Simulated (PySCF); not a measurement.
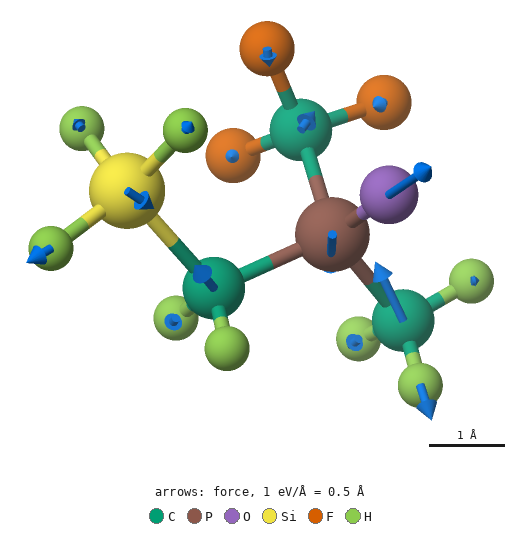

Starting geometry of C₃H₈F₃OPSi with the computed forces as blue arrows. A ball-and-stick model, seen from a free direction.

The start comes from GFN2-xTB. Its atoms were then displaced at random by about 0.01 Å.

Computed with PBE0-D3(BJ)/def2-SVP geometry optimisation, gas phase (PySCF 2.14.0, density-fitted response routines). 

### Is this structure relaxed? If not, where do the atoms go?

It isn't relaxed: the largest force vector, on the P atom, is 2.91 eV/Å. The final displacements have little in common with the starting forces (cosine between the two patterns 0.00). The energy falls by 5.28 kcal/mol in 19 geometry steps. The largest move after the best rigid fit is that of an H atom, 1.37 Å. Largest moves by element: H 1.37 Å, F 0.84 Å, O 0.44 Å, C 0.40 Å, Si 0.38 Å, P 0.22 Å. Near-neighbour distances that change, for instance: C–P 1.857 → 1.806 Å, H–Si 1.449 → 1.495 Å, O–P 1.456 → 1.493 Å, C–Si 1.940 → 1.905 Å. Bond angles that change, for instance: P–C–F 113.9° → 110.7°, O–P–C 110.0° → 113.1°, P–C–H 113.6° → 110.6°. Among other motions, groups turn about C–Si by about 30°, C–P by about 30°. Cost: 3.7 min on 1 thread of Intel(R) Xeon(R) 6975P-C (shared host).
